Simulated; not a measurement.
# Nd2SiS: from a guess to a relaxed structure

Aim: relax a trial structure of Nd2SiS and see where it ends.

Program: an electronic-structure code. Level of theory: DFT PBE, scalar-relativistic, plane waves, PAW; 4f electrons in the core of a trivalent norm-conserving potential. These are calculated values, not measurements.

## Step 1: Starting point

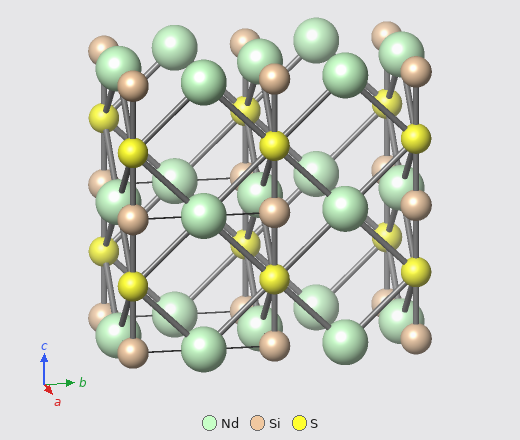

The starting structure, seen slightly off an axis (neodymium light green, silicon light orange, sulfur yellow). 1×2×2 cells are drawn. Atoms on the faces are drawn again on the opposite ones.

Coordinates:

```
Nd Si S
1.0
     4.67110    0.00000    0.00000
     0.00000    4.67110    0.00000
     0.00000    0.00000    4.45062
Nd Si S
2 1 1
Cartesian
  0.0000 2.3356 0.0000
  2.3356 0.0000 0.0000
  0.0000 0.0000 0.0000
  0.0000 0.0000 2.2253
```

The cell is invented: random cell by space group and Wyckoff sites (P4/mmm, No. 123). Lengths come from tabulated atomic sizes and are only a guess.

## Step 2: The guess as it stands, on a coarse mesh

File input.yaml:

```yaml
crystal:
  lattice:
    - [4.67110271, 0.0, 0.0]
    - [0.0, 4.67110271, 0.0]
    - [0.0, 0.0, 4.45062013]
  atoms:
    - { symbol: Nd, position: [0.0, 0.5, 0.0] }
    - { symbol: Nd, position: [0.5, 0.0, 0.0] }
    - { symbol: Si, position: [0.0, 0.0, 0.0] }
    - { symbol: S, position: [0.0, 0.0, 0.5] }
basis:
  ecutwfc: 660
kpoints:
  mp_grid: { grid: [4, 4, 4] }
hamiltonian:
  xc: pbe
  pseudopotentials:
    kind: paw
    paw: { Nd: "pseudopotentials/pbe/nc/lanthanide_3plus/Nd.nc.paw" }
scf:
  occupations: { method: gaussian, width: 0.1 }
  lower_state_search: "off"
output:
  forces: true
  stress: true
  eigenvalues: true
```

Run with:

```sh
$ dft run input.yaml --threads 1 --pin off --max-ram 2560MiB --backend cpu --events-out ev --progress --plain --runs-dir out
```

Log, cut to the lines that bear on the results:

```text
Warning: RAYON_NUM_THREADS=1 ignored (pool sized by the plan → 1); use --threads N
Nd: read from a norm-conserving record beside PAW files; such a site has no one-centre terms, and under a hybrid no exact exchange with its core (scaled_semilocal), whatever hamiltonian.pseudopotentials.frozen_core_exchange says
[...]
Pseudopotentials: kind: paw
Pseudopotential: Nd, nc, valence charge 11, recommended cutoff 653.07327 eV (normal), <dir>
Pseudopotential: Si, paw, valence charge 4, recommended cutoff 420 eV (normal), Si.paw
Pseudopotential: S, paw, valence charge 6, recommended cutoff 420 eV (normal), S.paw
Functional definition: PBE
[...]
Crystal: 4 atoms, lattice volume = 97.109 Å³
Basis set: ecut = 660 eV, 3775 PW (Γ), exchange–correlation on 80×80×80 points (8 copies of the dense FFT grid, shifted against one another)
Bands: 20, of which v1, the nominal top of the filled ones, is band 16 counted from 1 (15 counted from 0)
Symmetry: 16 space group operations
Space group: P4/mmm (ITA 123), of the structure as read, at distance tolerance 4.6e-5 Å
k-points: 18 of 64
[...]
SCF iter   1: F=—  HF=-3618.073469 eV  |F-HF|=—  |Δ(HF+E_count)|=         —  Δρ=8.00e-2  dr2=1.85e1  ethr=3.10e-3  ⟨swp⟩=5.9  Hψ=1880  notcnv=0
[...]
SCF iter   9: F=-3612.723972 eV  HF=-3612.723972 eV  |F-HF|=1.40e-8  |Δ(HF+E_count)|=   1.16e-7  Δρ=5.42e-6  dr2=4.88e-8  ethr=3.13e-10  ⟨swp⟩=6.2  Hψ=2019  notcnv=0
[...]
SCF converged after 9 iterations
Free energy (F): -3612.723972 eV
[...]
E sigma→0 (E₀):  -3612.719360 eV
Entropy (-TS):   -0.009226 eV (-2.306 meV/atom)
Fermi energy:    11.140287 eV
[...]
--- Forces (eV/Å), atoms counted from 1 ---
  atom   1  Nd     0.00000000     0.00000000     0.00000000
  atom   2  Nd     0.00000000     0.00000000     0.00000000
  atom   3  Si    -0.00000000    -0.00000000     0.00000000
  atom   4  S      0.00000000    -0.00000000     0.00000000
[...]
--- Stress (GPa, compression-positive) ---
       45.231696       0.000000       0.000000
        0.000000      45.231696       0.000000
        0.000000       0.000000       7.772667
  P = ⅓ Tr σ = 32.7454 GPa (327.454 kbar)
--- Band table (eV; the first three rows and the last of 18) ---
  k-point 0: bands = ["-27.0326", "-26.7110", "-9.2589", "-9.2589", "-8.3193", "-7.8996", "-7.5981", "-7.5981", "-4.3787", "3.3279", "3.7310", "6.8361", "6.8361", "8.6124", "8.6784", "10.2316", "10.2316", "11.2344", "11.8175", "14.1710"]
[...]
```

It took 4.6 s on 1 thread of Arm Neoverse V2, shared host; peak memory 0.36 GiB.

The probe gives pressure 32.7 GPa, largest force 0.00 eV/Å, gap on this mesh none (metal). A guess like this is first relaxed loosely on the coarse mesh.

## Step 3: Coarse relaxation

Edit input.yaml of step 2 so:

```diff
@@ -26 +26,6 @@
   eigenvalues: true
+relax:
+  adjacent_minimum: "off"
+  f_tol: 0.04
+  max_steps: 70
+  cell: { stress_tol: 0.4 }
```

Run with:

```sh
$ dft run input.yaml --threads 1 --pin off --max-ram 2560MiB --backend cpu --events-out ev --progress --plain --runs-dir out
```

Log:

```text
Warning: RAYON_NUM_THREADS=1 ignored (pool sized by the plan → 1); use --threads N
Nd: read from a norm-conserving record beside PAW files; such a site has no one-centre terms, and under a hybrid no exact exchange with its core (scaled_semilocal), whatever hamiltonian.pseudopotentials.frozen_core_exchange says
Engine: dft, aarch64-unknown-linux-gnu
Pseudopotentials: kind: paw
Pseudopotential: Nd, nc, valence charge 11, recommended cutoff 653.07327 eV (normal), <dir>
Pseudopotential: Si, paw, valence charge 4, recommended cutoff 420 eV (normal), Si.paw
Pseudopotential: S, paw, valence charge 6, recommended cutoff 420 eV (normal), S.paw
Functional definition: PBE
  parameter kappa = 0.804
  parameter beta = 0.06672455060314922
  exchange = pbe_x(kappa = kappa, mu = beta*pi^2/3)
  correlation = pbe_c(beta = beta)
Crystal: 4 atoms, lattice volume = 97.109 Å³
Basis set: ecut = 660 eV, 3775 PW (Γ), exchange–correlation on 80×80×80 points (8 copies of the dense FFT grid, shifted against one another)
Bands: 20, of which v1, the nominal top of the filled ones, is band 16 counted from 1 (15 counted from 0)
Symmetry: 16 space group operations
Space group: P4/mmm (ITA 123), of the structure as read, at distance tolerance 4.6e-5 Å
k-points: 18 of 64
Non-local potential: Nd, projectors of the file, l = 0: 2, l = 1: 2, l = 2: 2, l = 3: 1
Non-local potential: Si, projectors of the file, l = 0: 2, l = 1: 2, l = 2: 2
Non-local potential: S, projectors of the file, l = 0: 2, l = 1: 2, l = 2: 2
PAW form: soft (Blöchl's): semilocal exchange-correlation on the pseudo side does not see the compensation charge
PAW one-centre angular grid: Si, 110 points (default); XC on 64 Gauss nodes
PAW one-centre angular grid: S, 110 points (default); XC on 64 Gauss nodes
Initial density: superposition of atomic densities (chi_scale 0.1, normalization cell, long waves kept (reshape's long-wave potential 0.00 eV rms))
Initial wavefunctions: pseudopotential atomic-orbital guess
Functional: x = pbe(κ = 0.804, μ = 0.2195149727645171), c = pbe(β = 0.06672455060314922)
SCF iter   1: F=—  HF=-3618.073467 eV  |F-HF|=—  |Δ(HF+E_count)|=         —  Δρ=8.00e-2  dr2=1.85e1  ethr=3.10e-3  ⟨swp⟩=5.7  Hψ=1879  notcnv=0
preconditioner: auto → Kerker (q_TF=auto, 2.267 Å⁻¹)  [metal: Δε(μ)=0.050 eV  Ē_g=5.974 eV  σ=0.100 eV  W_gap=0.27  n_scr=18 (ndim 8)  ℏωp=15.1 eV  f_vac=0.000  D(μ)=2.38/eV (n_scr^D=18)]
SCF iter   2: F=—  HF=-3614.243879 eV  |F-HF|=—  |Δ(HF+E_count)|=    3.83e0  Δρ=3.87e-2  dr2=4.85e0  ethr=3.10e-3  ⟨swp⟩=4.0  Hψ=959  notcnv=0  defer=2
SCF iter   3: F=—  HF=-3612.847513 eV  |F-HF|=—  |Δ(HF+E_count)|=    1.40e0  Δρ=1.14e-2  dr2=4.27e-1  ethr=3.10e-3  ⟨swp⟩=3.7  Hψ=895  notcnv=0  defer=1
SCF iter   4: F=—  HF=-3612.726339 eV  |F-HF|=—  |Δ(HF+E_count)|=   1.21e-1  Δρ=3.85e-3  dr2=4.05e-2  ethr=1.33e-3  ⟨swp⟩=3.4  Hψ=687  notcnv=0  defer=1
SCF iter   5: F=—  HF=-3612.722966 eV  |F-HF|=—  |Δ(HF+E_count)|=   3.37e-3  Δρ=1.01e-3  dr2=1.39e-3  ethr=1.27e-4  ⟨swp⟩=2.6  Hψ=591  notcnv=0  defer=2
SCF iter   6: F=—  HF=-3612.723891 eV  |F-HF|=—  |Δ(HF+E_count)|=   9.26e-4  Δρ=2.23e-4  dr2=6.32e-5  ethr=4.36e-6  ⟨swp⟩=2.0  Hψ=536  notcnv=0  defer=1
SCF iter   7: F=—  HF=-3612.723971 eV  |F-HF|=—  |Δ(HF+E_count)|=   7.99e-5  Δρ=4.82e-5  dr2=4.02e-6  ethr=1.98e-7  ⟨swp⟩=2.2  Hψ=571  notcnv=0  defer=1
SCF iter   8: F=—  HF=-3612.723972 eV  |F-HF|=—  |Δ(HF+E_count)|=   1.06e-6  Δρ=1.78e-5  dr2=7.76e-7  ethr=1.26e-8  ⟨swp⟩=2.1  Hψ=468  notcnv=0  defer=1
SCF iter   9: F=-3612.723972 eV  HF=-3612.723972 eV  |F-HF|=1.38e-8  |Δ(HF+E_count)|=   1.19e-7  Δρ=5.44e-6  dr2=4.94e-8  ethr=3.13e-10  ⟨swp⟩=6.2  Hψ=2023  notcnv=0
SCF 1 converged in 9 iterations: F = -3612.723972 eV  dr2 = 4.94e-8
relax step   1: F+E_penalty+E_count = -3612.72397247 eV  Δ(F+E_penalty+E_count) = +0.000e0 eV  max|allowed force component| = 5.798e-29 eV/Å  Δτ_max = 0.0000 Å  P = +32.745 GPa  Ω = 97.109 Å³  (9 SCF iters, dr2 threshold 1.00e-7 eV, accepted)
Crystal: 4 atoms, lattice volume = 107.637 Å³
Basis set: ecut = 660 eV, 4159 PW (Γ), exchange–correlation on 80×80×80 points (8 copies of the dense FFT grid, shifted against one another)
Initial density: handed on by an earlier stage of this run
Initial wavefunctions: those handed on with the density
iter 1 solved again at ethr=1.18e-3 eV; its pass at ethr=3.10e-3 eV (dr2=3.77e-1 eV) is discarded
SCF iter   1: F=—  HF=-3615.030171 eV  |F-HF|=—  |Δ(HF+E_count)|=         —  Δρ=1.08e-2  dr2=3.75e-1  ethr=1.18e-3  ⟨swp⟩=1.1  Hψ=2516  notcnv=0
preconditioner: auto → Kerker (q_TF=auto, 2.229 Å⁻¹)  [metal: Δε(μ)=0.100 eV  Ē_g=4.807 eV  σ=0.100 eV  W_gap=0.48  n_scr=18 (ndim 8)  ℏωp=13.4 eV  f_vac=0.000  D(μ)=1.85/eV (n_scr^D=6)]
SCF iter   2: F=—  HF=-3614.950548 eV  |F-HF|=—  |Δ(HF+E_count)|=   7.96e-2  Δρ=6.20e-3  dr2=1.36e-1  ethr=1.17e-3  ⟨swp⟩=1.9  Hψ=395  notcnv=0
SCF iter   3: F=—  HF=-3614.909975 eV  |F-HF|=—  |Δ(HF+E_count)|=   4.06e-2  Δρ=1.50e-3  dr2=8.15e-3  ethr=4.25e-4  ⟨swp⟩=2.2  Hψ=616  notcnv=0
SCF iter   4: F=—  HF=-3614.908062 eV  |F-HF|=—  |Δ(HF+E_count)|=   1.91e-3  Δρ=5.37e-4  dr2=8.59e-4  ethr=2.55e-5  ⟨swp⟩=2.9  Hψ=749  notcnv=0
SCF iter   5: F=—  HF=-3614.907977 eV  |F-HF|=—  |Δ(HF+E_count)|=   8.41e-5  Δρ=1.76e-4  dr2=7.51e-5  ethr=2.69e-6  ⟨swp⟩=2.2  Hψ=440  notcnv=0
SCF iter   6: F=—  HF=-3614.907971 eV  |F-HF|=—  |Δ(HF+E_count)|=   6.81e-6  Δρ=5.46e-5  dr2=5.07e-6  ethr=2.35e-7  ⟨swp⟩=2.1  Hψ=517  notcnv=0
SCF iter   7: F=-3614.907973 eV  HF=-3614.907973 eV  |F-HF|=1.58e-7  |Δ(HF+E_count)|=   2.17e-6  Δρ=1.22e-5  dr2=2.05e-7  ethr=1.25e-9  ⟨swp⟩=5.4  Hψ=1951  notcnv=0
SCF 2 converged in 7 iterations: F = -3614.907973 eV  dr2 = 2.05e-7
relax step   2: F+E_penalty+E_count = -3614.90797297 eV  Δ(F+E_penalty+E_count) = -2.184e0 eV  max|allowed force component| = 5.226e-30 eV/Å  Δτ_max = 0.0000 Å  P = +19.962 GPa  Ω = 107.637 Å³  energy of the carried Pulay correction = -2.281e-4 eV  (7 SCF iters, dr2 threshold 4.00e-7 eV, accepted)
Crystal: 4 atoms, lattice volume = 119.846 Å³
Basis set: ecut = 660 eV, 4615 PW (Γ), exchange–correlation on 80×80×80 points (8 copies of the dense FFT grid, shifted against one another)
iter 1 solved again at ethr=1.05e-3 eV; its pass at ethr=3.10e-3 eV (dr2=3.35e-1 eV) is discarded
SCF iter   1: F=—  HF=-3616.373994 eV  |F-HF|=—  |Δ(HF+E_count)|=         —  Δρ=9.36e-3  dr2=3.35e-1  ethr=1.05e-3  ⟨swp⟩=1.0  Hψ=2563  notcnv=0
preconditioner: auto → Kerker (q_TF=auto, 2.189 Å⁻¹)  [metal: Δε(μ)=0.056 eV  Ē_g=4.596 eV  σ=0.100 eV  W_gap=0.30  n_scr=18 (ndim 8)  ℏωp=12.7 eV  f_vac=0.000  D(μ)=3.13/eV (n_scr^D=18)]
SCF iter   2: F=—  HF=-3616.304529 eV  |F-HF|=—  |Δ(HF+E_count)|=   6.95e-2  Δρ=5.35e-3  dr2=1.24e-1  ethr=1.05e-3  ⟨swp⟩=1.8  Hψ=401  notcnv=0
SCF iter   3: F=—  HF=-3616.267977 eV  |F-HF|=—  |Δ(HF+E_count)|=   3.66e-2  Δρ=1.57e-3  dr2=1.09e-2  ethr=3.89e-4  ⟨swp⟩=2.0  Hψ=582  notcnv=0
SCF iter   4: F=—  HF=-3616.265670 eV  |F-HF|=—  |Δ(HF+E_count)|=   2.31e-3  Δρ=5.28e-4  dr2=9.17e-4  ethr=3.39e-5  ⟨swp⟩=2.3  Hψ=635  notcnv=0
SCF iter   5: F=—  HF=-3616.265672 eV  |F-HF|=—  |Δ(HF+E_count)|=   1.88e-6  Δρ=1.82e-4  dr2=8.98e-5  ethr=2.87e-6  ⟨swp⟩=2.2  Hψ=573  notcnv=0
SCF iter   6: F=—  HF=-3616.265677 eV  |F-HF|=—  |Δ(HF+E_count)|=   5.24e-6  Δρ=5.55e-5  dr2=6.81e-6  ethr=2.81e-7  ⟨swp⟩=2.3  Hψ=498  notcnv=0
SCF iter   7: F=—  HF=-3616.265680 eV  |F-HF|=—  |Δ(HF+E_count)|=   2.96e-6  Δρ=1.60e-5  dr2=4.81e-7  ethr=2.13e-8  ⟨swp⟩=2.0  Hψ=473  notcnv=0
SCF iter   8: F=-3616.265681 eV  HF=-3616.265681 eV  |F-HF|=3.33e-8  |Δ(HF+E_count)|=   3.31e-7  Δρ=5.03e-6  dr2=5.73e-8  ethr=1.25e-9  ⟨swp⟩=6.7  Hψ=1727  notcnv=0
SCF 3 converged in 8 iterations: F = -3616.265681 eV  dr2 = 5.73e-8
relax step   3: F+E_penalty+E_count = -3616.26568055 eV  Δ(F+E_penalty+E_count) = -1.358e0 eV  max|allowed force component| = 8.086e-30 eV/Å  Δτ_max = 0.0000 Å  P = +10.909 GPa  Ω = 119.846 Å³  energy of the carried Pulay correction = -4.650e-4 eV  (8 SCF iters, dr2 threshold 4.00e-7 eV, accepted)
[... 12 lines left out ...]
relax step   4: F+E_penalty+E_count = -3616.99663898 eV  Δ(F+E_penalty+E_count) = -7.310e-1 eV  max|allowed force component| = 1.006e-29 eV/Å  Δτ_max = 0.0000 Å  P = +4.660 GPa  Ω = 132.783 Å³  energy of the carried Pulay correction = -6.890e-4 eV  (7 SCF iters, dr2 threshold 4.00e-7 eV, accepted)
[... 12 lines left out ...]
relax step   5: F+E_penalty+E_count = -3617.20357162 eV  Δ(F+E_penalty+E_count) = -2.069e-1 eV  max|allowed force component| = 4.694e-29 eV/Å  Δτ_max = 0.0000 Å  P = -0.361 GPa  Ω = 146.469 Å³  energy of the carried Pulay correction = -9.009e-4 eV  (7 SCF iters, dr2 threshold 4.00e-7 eV, accepted)
[... 10 lines left out ...]
relax step   6: F+E_penalty+E_count = -3617.20537185 eV  Δ(F+E_penalty+E_count) = -1.800e-3 eV  max|allowed force component| = 4.753e-29 eV/Å  Δτ_max = 0.0000 Å  P = -0.024 GPa  Ω = 145.421 Å³  energy of the carried Pulay correction = -8.855e-4 eV  (5 SCF iters, dr2 threshold 4.00e-7 eV, accepted)
[... 11 lines left out ...]
relax step   7: F+E_penalty+E_count = -3617.26259980 eV  Δ(F+E_penalty+E_count) = -5.723e-2 eV  max|allowed force component| = 4.023e-29 eV/Å  Δτ_max = 0.0000 Å  P = +0.560 GPa  Ω = 145.421 Å³  stress off target by 7.06e-1 GPa  SCF on the basis re-selected at this cell (its energy is not comparable with the rows above)  (6 SCF iters)
[... 12 lines left out ...]
relax step   8: F+E_penalty+E_count = -3617.26646576 eV  Δ(F+E_penalty+E_count) = -3.866e-3 eV  max|allowed force component| = 4.635e-30 eV/Å  Δτ_max = 0.0000 Å  P = +0.089 GPa  Ω = 147.170 Å³  energy of the carried Pulay correction = -2.439e-5 eV  (6 SCF iters, dr2 threshold 4.00e-7 eV, accepted)
iter 1 solved again at ethr=1.11e-7 eV; its pass at ethr=3.10e-3 eV (dr2=3.55e-5 eV) is discarded
SCF iter   1: F=—  HF=-3617.266426 eV  |F-HF|=—  |Δ(HF+E_count)|=         —  Δρ=4.85e-6  dr2=4.03e-8  ethr=1.11e-7  ⟨swp⟩=4.3  Hψ=2999  notcnv=0
preconditioner: auto → Kerker (q_TF=auto, 2.116 Å⁻¹)  [metal: Δε(μ)=0.021 eV  Ē_g=3.990 eV  σ=0.100 eV  W_gap=0.12  n_scr=26 (ndim 8)  ℏωp=11.5 eV  f_vac=0.000  D(μ)=3.34/eV (n_scr^D=18)]
SCF iter   2: F=—  HF=-3617.266485 eV  |F-HF|=—  |Δ(HF+E_count)|=   5.92e-5  Δρ=3.10e-6  dr2=2.10e-8  ethr=1.26e-10  ⟨swp⟩=2.9  Hψ=768  notcnv=0
SCF iter   3: F=-3617.266485 eV  HF=-3617.266485 eV  |F-HF|=6.88e-10  |Δ(HF+E_count)|=   1.96e-8  Δρ=1.11e-6  dr2=1.57e-9  ethr=8.00e-12  ⟨swp⟩=4.4  Hψ=1729  notcnv=0
SCF 9 converged in 3 iterations: F = -3617.266485 eV  dr2 = 1.57e-9
relax step   9: F+E_penalty+E_count = -3617.26648494 eV  Δ(F+E_penalty+E_count) = -1.919e-5 eV  max|allowed force component| = 2.404e-30 eV/Å  Δτ_max = 0.0000 Å  P = +0.088 GPa  Ω = 147.170 Å³  stress off target by 1.20e-1 GPa  SCF on the basis re-selected at this cell (its energy is not comparable with the rows above)  (3 SCF iters)
basis re-selected at this cell: Δ(F+E_penalty+E_count) = -1.919e-5 eV, ΔP = -0.001 GPa vs the last step (what re-selecting the basis moved, of the pressure what is left beyond the Pulay correction that the steps carried, after the strain that the cell walked since its last selection, with what the two solves' SCF thresholds leave and, on support functions, any second-order correction that the steps lacked; it is no measure of the basis error at this ecutwfc). This SCF's stress stands 1.20e-1 GPa from its target on what of the cell is left free (relax.cell.stress_tol is 4.00e-1 GPa) and its largest allowed force component is 2.40e-30 eV/Å (relax.f_tol is 4.00e-2 eV/Å): within both
SCF converged after 3 iterations
Free energy (F): -3617.266485 eV
Harris-Foulkes:  -3617.266485 eV  (|F-HF|=6.88e-10)
Internal energy: -3617.249785 eV  (E = F + TS)
E sigma→0 (E₀):  -3617.258135 eV
Entropy (-TS):   -0.016700 eV (-4.175 meV/atom)
Fermi energy:    6.543102 eV
--- Per-component energies (eV) ---
  E_band       = -259.794279
  E_kinetic    = 624.293005
  E_local      = -1521.438501  (includes V_loc(G=0)·N_el)
  E_nonlocal   = 160.006989
  E_hartree    = 487.432314
  E_xc         = -658.777791
  E_vxc        = -490.334884  (∫ρ·V_xc dr)
  E_paw        = -1112.825275  (= ΣΔE_a)
  E_vpaw       = -7.185667  (= ΣTr[D̂ρ^β])
  E_aug_tail   = 0.000002  (compensation charges beyond the density's cutoff)
  E_ewald      = -1595.940527
  E_smearing   = -0.016700  (= −TS)
  E_closure    = 0.000000  (closes the sum)
  Σ components = -3617.266485   (vs F -3617.266485, Δ=0.00e0)
--- Forces (eV/Å), atoms counted from 1 ---
  atom   1  Nd    -0.00000000     0.00000000     0.00000000
  atom   2  Nd     0.00000000    -0.00000000     0.00000000
  atom   3  Si     0.00000000     0.00000000     0.00000000
  atom   4  S      0.00000000     0.00000000     0.00000000
  max |Σ_I F_I| component: 3.01e-30 eV/Å
--- Stress (GPa, compression-positive) ---
        0.072329       0.000000       0.000000
        0.000000       0.072329       0.000000
        0.000000       0.000000       0.119651
  P = ⅓ Tr σ = 0.0881 GPa (0.881 kbar)
--- Band table (eV; the first three rows and the last of 18) ---
  k-point 0: bands = ["-32.4170", "-32.3851", "-13.6468", "-13.5923", "-13.5495", "-13.5495", "-13.2925", "-13.2925", "-7.4247", "-0.0526", "0.5158", "2.7563", "2.7563", "4.5386", "5.6030", "6.5280", "6.7289", "6.9481", "6.9481", "8.0506"]
  k-point 1: bands = ["-32.4163", "-32.3844", "-13.6725", "-13.6115", "-13.5467", "-13.5467", "-13.2907", "-13.2907", "-7.2342", "-2.0072", "2.7081", "2.7081", "3.1438", "4.9509", "5.6885", "6.4937", "6.4937", "6.8374", "7.5424", "8.0162"]
  k-point 2: bands = ["-32.4156", "-32.3838", "-13.6979", "-13.6306", "-13.5439", "-13.5439", "-13.2890", "-13.2890", "-7.0063", "-2.9234", "2.6562", "2.6562", "5.1779", "5.6469", "5.7800", "6.2443", "6.2443", "7.2665", "7.7448", "7.7448"]
  k-point 17: bands = ["-32.3993", "-32.3993", "-13.6599", "-13.6599", "-13.6526", "-13.5650", "-13.2843", "-13.2280", "-7.0651", "-1.8826", "2.9552", "2.9552", "3.2311", "3.2311", "5.8085", "6.5275", "6.8938", "7.4018", "7.4018", "8.2420"]
--- Relaxed structure (7 steps of the walk, 7 accepted, 2 SCFs on fresh bases) ---
  F+E_penalty+E_count = -3617.26648494 eV   max|allowed force component| = 2.404e-30 eV/Å   (the final SCF, on the basis selected at the relaxed cell)
  cell:  # Å, volume = 147.1697 Å³
    - [5.597449401885059, -2.740110967255716e-33, 0.0]
    - [-2.740110967255716e-33, 5.597449401885059, 0.0]
    - [0.0, 0.0, 4.697189543809041]
  atoms:
    - { symbol: Nd, position: [-1.233816478890611e-33, 0.5, 0.0] }
    - { symbol: Nd, position: [0.5, -8.238031056895922e-35, 0.0] }
    - { symbol: Si, position: [2.062475690078047e-34, -2.0623105431704276e-34, 0.0] }
    - { symbol: S, position: [6.592043285211402e-34, 6.291310766437244e-40, 0.5] }
```

Run time: 44 s. Hardware: 1 thread of Arm Neoverse V2, shared host; peak memory 0.43 GiB.

The steps of the relaxation:

| step | energy from step 1 (eV/cell) | largest force component (eV/Å) | pressure (GPa) | volume (Å³) |
| --- | --- | --- | --- | --- |
| 1 | 0.0000 | 0.0000 | 32.75 | 97.11 |
| 2 | -2.1840 | 0.0000 | 19.96 | 107.64 |
| 3 | -3.5417 | 0.0000 | 10.91 | 119.85 |
| 4 | -4.2727 | 0.0000 | 4.66 | 132.78 |
| 5 | -4.4796 | 0.0000 | -0.36 | 146.47 |
| 6 | -4.4814 | 0.0000 | -0.02 | 145.42 |
| 7 | -4.5386 | 0.0000 | 0.56 | 145.42 |
| 8 | -4.5425 | 0.0000 | 0.09 | 147.17 |
| 9 | -4.5425 | 0.0000 | 0.09 | 147.17 |

Step 1 is the start. Steps 7, 9 each repeat the geometry before them on a plane-wave basis chosen anew, so the energy can jump there without any move.

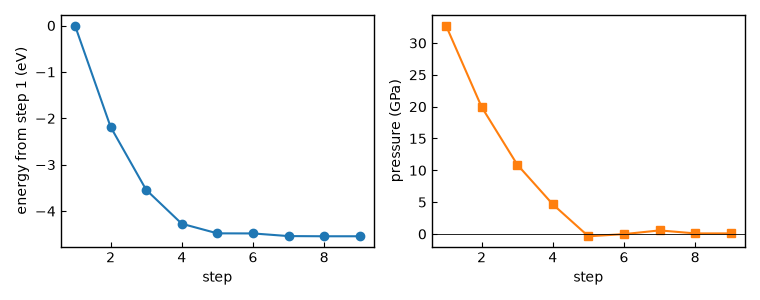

Energy and pressure along the relaxation.

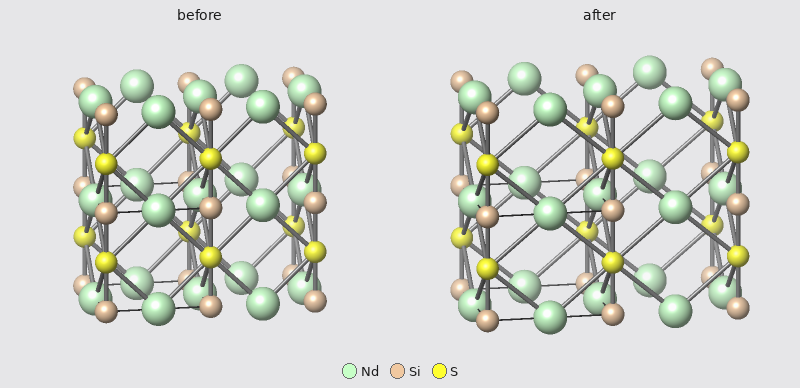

The structure before (left) and after (right) the relaxation, drawn at the same scale.

|  | before | after | change |
| --- | --- | --- | --- |
| a (Å) | 4.671 | 5.597 | +19.8 % |
| b (Å) | 4.671 | 5.597 | +19.8 % |
| c (Å) | 4.451 | 4.697 | +5.5 % |
| volume (Å³/atom) | 24.28 | 36.79 | +51.6 % |
| shortest distance (Å) | 2.225 | 2.349 | +5.5 % |
| space group (0.01 Å) | P4/mmm | P4/mmm | same |

Forces and stress were held to the start's 16 operations: a distortion of lower symmetry was not tested.

[end of part 1 of 2]
